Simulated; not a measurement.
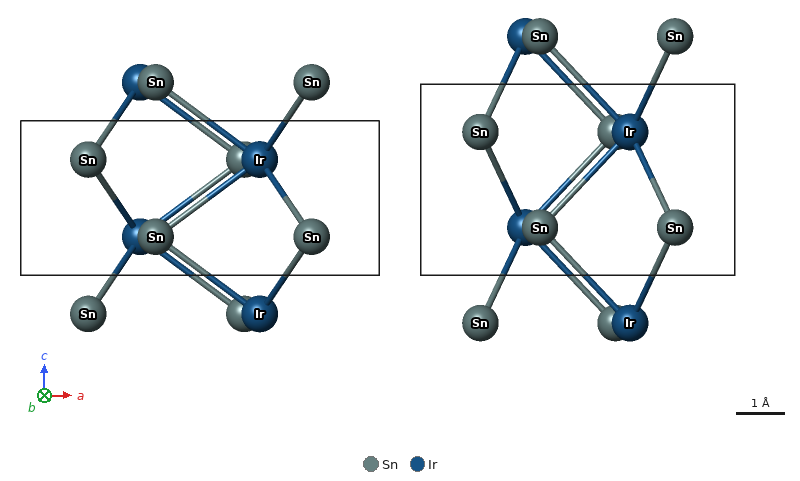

Two geometries of solid Sn3Ir (built on the Ni3Sn (D0_19)_194 type), drawn at one scale. One is the start of a relaxation, the other its converged end. The picture is a ball-and-stick view of the cell of the calculation, seen along the b axis.

The calculation used DFT PBE, scalar-relativistic, plane waves, PAW. Set-up: plane-wave cutoff 420 eV; k-point mesh 6 × 6 × 10; occupations gaussian; smearing width 0.1 eV; no spin polarisation; cell and atoms relaxed; force threshold 0.01 eV/Å; at most 80 steps.

### Which geometry has the lower energy?

The left one is the relaxed one. Case: Ni3Sn (D0_19) type (P6_3/mmc, No. 194). The largest moves relative to the cell, 0.025 Å, are those of Sn atoms. Ir stays in place. Cell: a = b 7.603 → 8.679 Å (+14.2 %), c 4.010 → 3.239 Å (−19.2 %). Volume +5.3 %. Some distances before and after: Ir–Sn 2.756 → 2.718 Å. Among the angles between lasting bonds that change: Ir–Sn–Ir 93.4° → 73.2°, Sn–Ir–Sn 93.4° → 73.2°, Sn–Ir–Sn 72.9° → 88.1°. The space group stays P6_3/mmc (No. 194). After 9 accepted moves (12 points after the start) the energy has fallen by 0.814 eV per cell of the calculation. The largest force component goes from 0.091 to 0.00023 eV/Å. Pressure: −0.13 GPa at the start and 0.00 GPa at the end. The line search rejected the trial step at point 5 of the run, counted from 0. At 2 points the geometry stayed and the basis and grid were re-selected for the new cell (energy shift of 35.9 meV per cell of the calculation at most each time).

Cost: the PBE cell relaxation behind this (8 atoms in its input) took 4.1 min of wall time on one thread of Intel Xeon 6975P-C (Granite Rapids), with a peak memory of 0.79 GiB. The command was `dft run input.yaml --threads 1 --pin off --max-ram 2560MiB --backend cpu --events-out ev --progress --plain --runs-dir out`. The host was shared, and the program was a development build.
